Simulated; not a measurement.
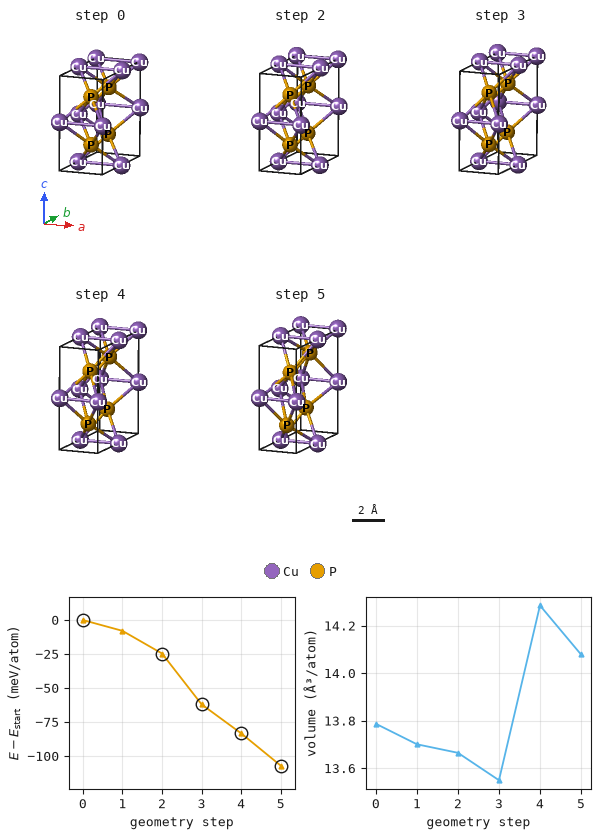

Frames of a relaxation of solid CuP (built on the caesium chloride_221 type) (coarse preliminary run), marked on the history of the run. Style: ball-and-stick. Shown: the cell of the calculation, slightly off an axis.

Theory: DFT PBE, scalar-relativistic, plane waves, PAW.

The input:
```yaml
crystal:
  lattice:
    - [2.9332755249, 0.0349702673, -0.0093861274]
    - [0.0699405347, 6.1287697471, 0.0563733857]
    - [-0.0187722547, 0.0563733857, 6.1368506891]
  atoms:
    - { symbol: Cu, position: [0.0140314998, 0.4987051882, 0.4995851364] }
    - { symbol: Cu, position: [0.0128199591, 0.498160886, 0.9991075901] }
    - { symbol: Cu, position: [0.0015692809, 0.0020754112, 0.5101184105] }
    - { symbol: Cu, position: [-0.0109491966, -0.0137483184, 0.9893751303] }
    - { symbol: P, position: [0.5102629298, 0.2592006769, 0.2440540233] }
    - { symbol: P, position: [0.4972594311, 0.2644206136, 0.7463551297] }
    - { symbol: P, position: [0.4885839848, 0.7394761138, 0.2609452888] }
    - { symbol: P, position: [0.4864221112, 0.7517094288, 0.7504592909] }
basis:
  ecutwfc: 420
kpoints:
  mp_grid: { grid: [8, 4, 4] }
hamiltonian:
  xc: pbe
scf:
  occupations: { method: gaussian, width: 0.1 }
output:
  forces: true
  stress: true
  eigenvalues: true
relax:
  adjacent_minimum: "off"
  f_tol: 0.015
  max_steps: 120
  cell: { stress_tol: 0.15 }
```

Run as
```bash
dft run input.yaml --threads 1 --pin off --max-ram 2560MiB --backend cpu --events-out ev --progress --plain --runs-dir out
```

> What happens along the run?

The run was cut off at its time limit before the relaxation converged, so the last structure is only a point on the way. P8 moves most relative to the cell: 0.41 Å roughly along [0 1 1]. Largest moves by element: P 0.41 Å, Cu 0.18 Å. The volume changes by +2.1 %, with a 2.933 → 2.506 Å (−14.6 %), b 6.129 → 6.691 Å (+9.2 %), c 6.137 → 6.727 Å (+9.6 %), α 88.9° → 89.4°, β 90.4° → 91.2°, γ 88.7° → 87.5°. Some distances before and after: Cu1–P8 2.619 → 3.108 Å, P5–P7 2.947 → 3.406 Å, P5–P5 2.933 → 2.506 Å, Cu1–Cu1 2.933 → 2.506 Å. Bond angles that change, for instance: Cu2–P8–Cu3 178.3° → 160.6°, Cu2–P8–Cu3 177.2° → 161.5°, Cu3–P8–Cu4 71.4° → 86.3°. The space group stays P1 (No. 1). After 5 geometry steps the energy has fallen by 107 meV per atom. Largest force component: 0.27 eV/Å at the start, 0.33 eV/Å at the end. The pressure goes from −0.46 to 1.03 GPa. Cost: 4.9 min on 1 thread of Arm Neoverse V2 (shared host), peak memory 0.58 GiB. From step 0 to 2: P5 moves most (0.05 Å), volume −0.9 %, energy −24.6 meV per atom. From step 2 to 3: P5 moves most (0.05 Å), volume −0.8 %, energy −37.4 meV per atom. From step 3 to 4: P atoms move most (0.18 Å), volume +5.4 %, energy −21.3 meV per atom. From step 4 to 5: P atoms move most (0.21 Å), volume −1.4 %, energy −23.7 meV per atom.

| step | E − E(0), meV/atom | largest force component, eV/Å | pressure, GPa | volume, Å³/atom |
| --- | --- | --- | --- | --- |
| 0 | 0.00 | 0.2678 | -0.46 | 13.787 |
| 1 | -7.93 | 0.2305 | -0.11 | 13.701 |
| 2 | -24.60 | 0.2125 | -0.13 | 13.665 |
| 3 | -61.98 | 0.1665 | 0.86 | 13.550 |
| 4 | -83.27 | 0.3346 | -4.04 | 14.285 |
| 5 | -107.01 | 0.3340 | 1.03 | 14.079 |
